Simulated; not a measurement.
# Where the states of amorphous (Al₀.₃₁Ga₀.₆₉)₂O₃ lie

Amorphous (Al₀.₃₁Ga₀.₆₉)₂O₃. The cell has 80 atoms. It was melted and quenched with a machine-learned potential, then relaxed with the functional used here. Computed with PBE (a plane-wave cutoff of 420 eV and the Γ point alone). The curves show what each element contributes.

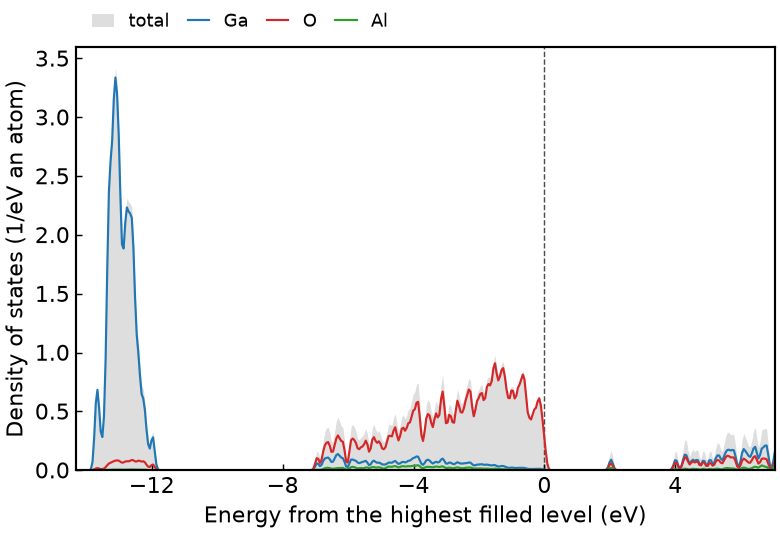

The gap between the highest filled and the lowest empty level is 2.0 eV. Only the Γ point was run; other k-points may narrow this a little. The uppermost 1.5 eV of filled states are almost all O p. From −13.8 to −11.9 eV lie the Ga d states, 10 electrons an atom; PBE puts them too high, by one to three eV. The lone peak at 2.0 eV is a single level: the Γ point catches only the bottom of that band, and more k-points would fill the empty stretch above it. PBE as a rule gives too small a gap. Another cell of the same composition would give somewhat different levels, above all at the edges of the gap, where single levels can stand apart from the rest.

Cost of the run (SCF and DOS, PBE, Al5Ga11O24, 80 atoms, k-mesh 1×1×1, cutoff 420 eV): 19 s of wall time on 4 threads of Arm Neoverse V1, shared host.
